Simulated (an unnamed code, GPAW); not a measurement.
# Y2NOS MXene monolayer: dipole along the normal against field, fitted and tested on a withheld row

System: Y2NOS MXene monolayer, 1 S, 2 Y, 1 N and 1 O in the cell. Cell as run: a = 3.535, b = 3.535, c = 23.545 Å, angles 90.0, 90.0, 120.0°, 5 atoms.

Method: unnamed-code plane waves; layer without images along its normal, relaxation of atoms and in-plane cell; induced dipole against applied field (GPAW 26.7.0 and the unnamed code). Settings shared by all rows: cutoff 500 eV. One magnetic start was tried; another order may lie lower. The layer's cell and atoms come from the relaxation; spin-orbit coupling and temperature are left out.

Results; the value marked ? is withheld:

```
field (V/Å)  dipole along the normal (e·Å)
       -0.2                        -0.0005
       -0.1                         0.0399
      -0.05                         0.0600
          0                         0.0799
       0.05                         0.1004
        0.1                         0.1206
        0.2                              ?
        0.3                         0.2015
```

Choose a law, fit it, and give the withheld dipole along the normal (field = 0.2 V/Å).

**Law.** In a weak field the induced dipole is proportional to the field, so the points should lie on a straight line whose intercept is the permanent dipole. In symbols, p = c0 + c1 F, with dipole along the normal in e·Å.

**Fit.** Least squares on 7 rows: the means are 0.0142857 for F and 0.0859714 for the value; the sums about the means are Sxx = 0.153571 and Sxy = 0.0620429. So c1 = Sxy/Sxx = 0.404 and c0 = 0.0859714 − c1 × 0.0142857 = 0.0802.

```
field (V/Å)  computed       fit  computed − fit
       -0.2   -0.0005  -0.00060         0.00010
       -0.1    0.0399   0.03980         0.00010
      -0.05    0.0600   0.06000         0.00000
          0    0.0799   0.08020        -0.00030
       0.05    0.1004   0.10040         0.00000
        0.1    0.1206   0.12060         0.00000
        0.3    0.2015   0.20140         0.00010
```

The slope, 0.404 e Å²/V, is the response of the cell; times 14.40 eV Å it is a polarisability volume α of 5.82 Å³. Over the cell's area of 10.82 Å², 4πα/A = 6.75 Å, which in a slab model is d (1 − 1/ε).

**Prediction.** At field = 0.2 V/Å the law predicts 0.16100 e·Å. The computed value is 0.1610 e·Å, within one unit of its last digit of the prediction. The row lies between fitted rows, so this is an interpolation. The miss is of the size of the rounding of the printed values.

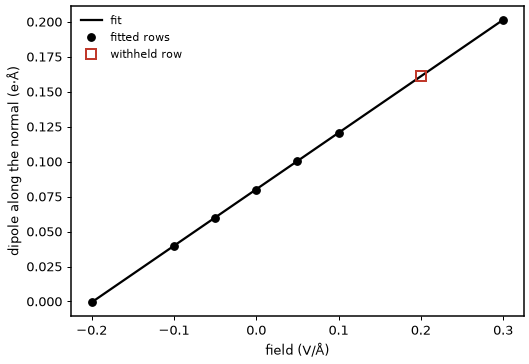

The rows, the fitted law and the withheld row.

Wall times in the study that this comes from, which may hold more runs than are used here (GPAW, whole script, PBE, spin-polarised, Y2SNO, 5 atoms, k-mesh 9×9, cutoff 500 eV): 8 runs, 76 s to 3.6 min each, on 1 thread of AMD EPYC 9R14 (Zen 4), shared host.

[Logs are printed without paths, hosts, clocks, repeated set-up lines and the standing remarks that a program may print on its own settings, such as how far it seeks lower states.]

[Hosts, paths, dates, database ids (printed as entryN), source tags and the programs' standing remarks are cut or masked in the printed files.]
